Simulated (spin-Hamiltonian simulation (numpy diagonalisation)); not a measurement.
# Zeeman diagram of an arsenic-centred radical

Levels of a spin Hamiltonian for an arsenic-centred radical with the field along y. Spin S = 1/2; g = 2.0086, 2.0112 and 2.0183 along x, y and z; A⊥(⁷⁵As) = 1865 MHz and A∥(⁷⁵As) = 1988 MHz.

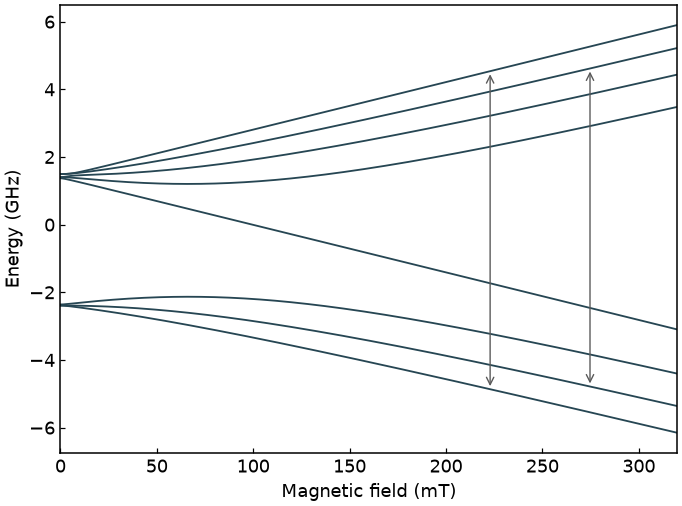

The diagram has 8 levels: 2S + 1 = 2 for the electron spin times 2I + 1 = 4 for the ⁷⁵As nucleus. At zero field they fall into five groups between 0 and 3880 MHz above the lowest. The splitting comes from the hyperfine coupling alone. Arrows mark the allowed transitions at 9.4 GHz: 222.9 mT and 274.7 mT. Towards strong fields the slopes approach ±g μ_B/2h = ±14.1 GHz/T.

Values given without a source come from calculations.
